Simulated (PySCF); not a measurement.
# C5H5F2OS (doublet): what the fields show

| atom | x (Å) | y (Å) | z (Å) |
| --- | --- | --- | --- |
| O | -0.2897 | 0.2031 | 2.2933 |
| S | -0.1278 | -0.7853 | 1.2401 |
| C | 0.8991 | 0.1709 | -0.1698 |
| C | 2.3584 | 0.1478 | 0.0400 |
| F | 2.8448 | -1.1338 | -0.1106 |
| C | 0.0477 | 0.6588 | -0.9775 |
| C | -1.4083 | 0.5139 | -0.8868 |
| C | -1.6362 | -0.6510 | 0.0862 |
| F | -2.7505 | -0.4894 | 0.8448 |
| H | 2.6099 | 0.4602 | 1.0606 |
| H | 2.8747 | 0.7756 | -0.6932 |
| H | -1.8462 | 1.4257 | -0.4716 |
| H | -1.8662 | 0.3219 | -1.8579 |
| H | -1.7104 | -1.6189 | -0.4198 |

Geometry: GFN2-xTB.

These are results of UKS B3LYP, pcH-1 on C F H O S, non-relativistic, mean-field spin-orbit, GIAO (PySCF), not measurements.

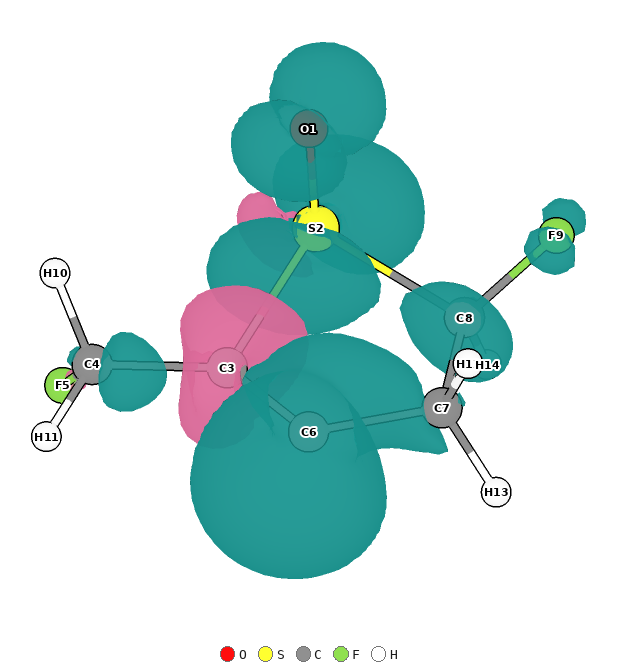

Figure 1. Isosurfaces of the spin density at +0.015 (teal) and −0.015 e/Å³ (pink), seen at a tilt.

Question: Where is the unpaired spin?

Answer: The unpaired spin (1 electron) lies mostly on C6 (about 0.6), S2 (about 0.2) and O1 (about 0.1), in electrons by Hirshfeld's partition.

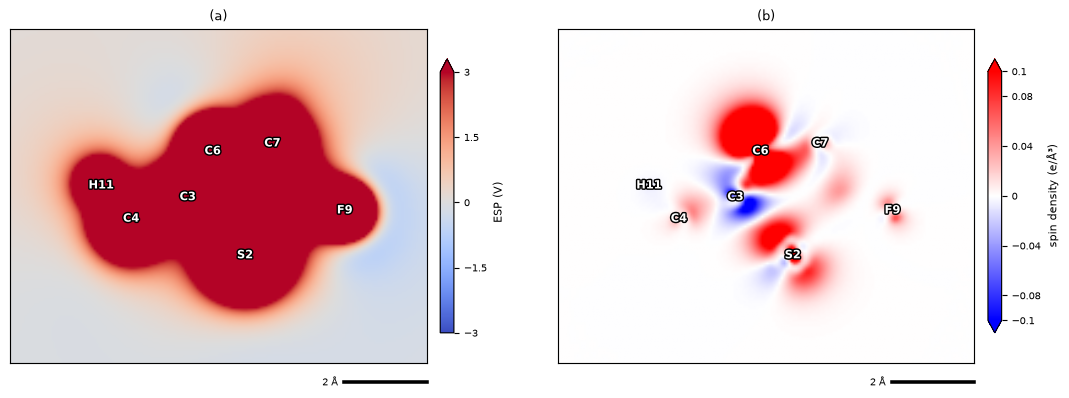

Figure 2. (a) molecular electrostatic potential; (b) spin density on the plane of atoms S2, C3 and C6.

Question: Read the bonding off the picture.

Answer:
- The section cuts through S, C, F and H sites.
- In this plane, outside the dense part of the molecule, the potential is most negative (−0.6 V) near F9.

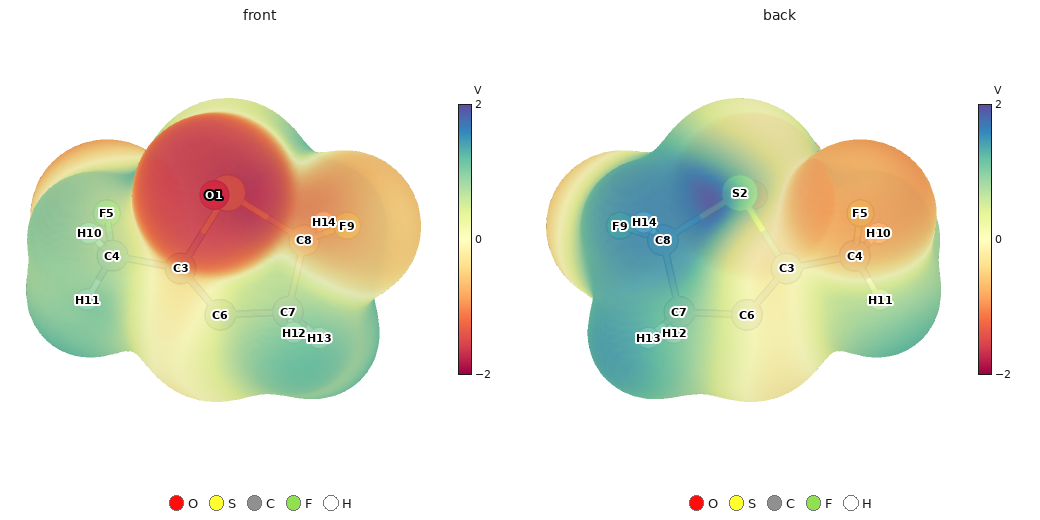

Figure 3. The molecular electrostatic potential painted on the density surface at 0.002 e/bohr³, seen from the front and from behind; the colour scale runs from red (negative) to blue (positive).

Question: Which sites attract a positive test charge, and which a negative one?

Answer: A positive charge is drawn to the negative regions and a negative charge to the positive ones. The most negative region (about −1.7 V) lies over O1, the most positive (about +1.7 V) over S2, C8 and H14. O1 is a likely acceptor of a hydrogen bond.

Cost: the PySCF run behind this (14 atoms in its input) needed 1.8 min (wall time) on one thread of AMD EPYC 7R43, with a peak memory of 0.97 GiB. The host was shared with other jobs, which can slow a run.
